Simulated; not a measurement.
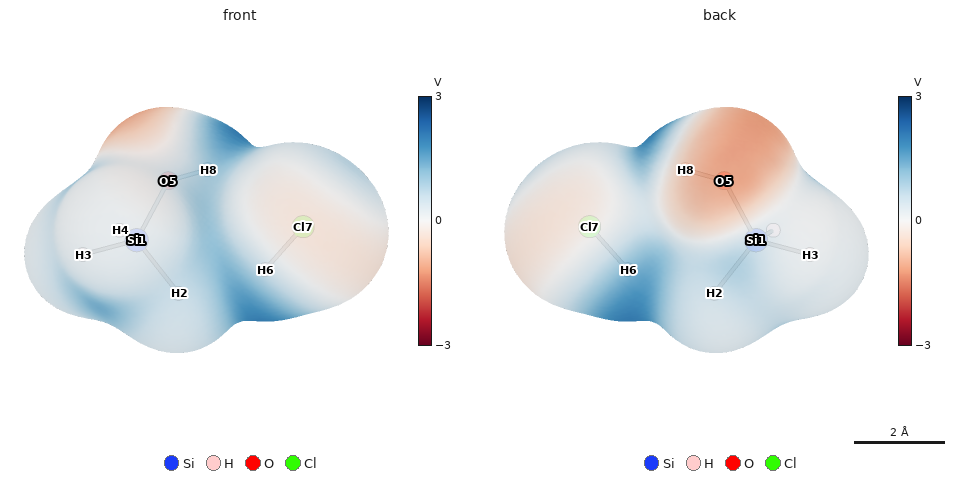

*H$_{4}$OSi···HCl. The electrostatic potential painted on the density surface at 0.002 e/bohr³, seen from the front and from behind; red is negative and blue positive.*

Computed with an electronic-structure code, RKS PBE-D4/def2-mTZVP.

The calculation's input:

```
crystal:
  periodic: [false, false, false]
  atoms:
    - { symbol: Si, position_ang: [-0.566558, -0.648939, -0.390727] }
    - { symbol: H, position_ang: [0.84344, -1.005885, -0.402774] }
    - { symbol: H, position_ang: [-1.254664, -1.443795, -1.4469] }
    - { symbol: H, position_ang: [-1.088912, -1.011395, 0.965664] }
    - { symbol: O, position_ang: [-0.804781, 0.951554, -0.781455] }
    - { symbol: H, position_ang: [1.756463, 0.277769, 0.694987] }
    - { symbol: Cl, position_ang: [1.535466, 1.301946, 1.501348] }
    - { symbol: H, position_ang: [-0.420454, 1.578745, -0.139941] }
basis:
  gaussian: { orbitals: def2-mTZVP }
hamiltonian:
  xc: pbe
  dispersion: d4
relax:
  f_tol: 0.03
  max_steps: 50
output:
  orbitals: {}
```

Run with:

```sh
dft run input.yaml --threads 2 --pin off --max-ram 3072MiB --backend cpu --events-out ev --progress --plain --runs-dir out
```

The fields are those of the relaxed geometry.

Where is the surface potential most negative and most positive?

Answer. The most negative region (about −1.3 V, or −30 kcal/mol for a unit charge) lies over O5, the most positive (about +2.0 V, or +46 kcal/mol for a unit charge) over H6 and H8. Cl7 shows a σ-hole: about +0.7 V, or +16 kcal/mol for a unit charge at the tip opposite its bond, against about +0.2 V on its flanks. O5 is a likely acceptor of a hydrogen bond.

Time and hardware: the PBE-D4/def2-mTZVP relaxation behind this (8 atoms in its input) took 11 s of wall time on 2 threads of Intel Xeon Platinum 8488C (Sapphire Rapids), with a peak memory of 0.16 GiB. The host was shared with other jobs. The program was a development build.
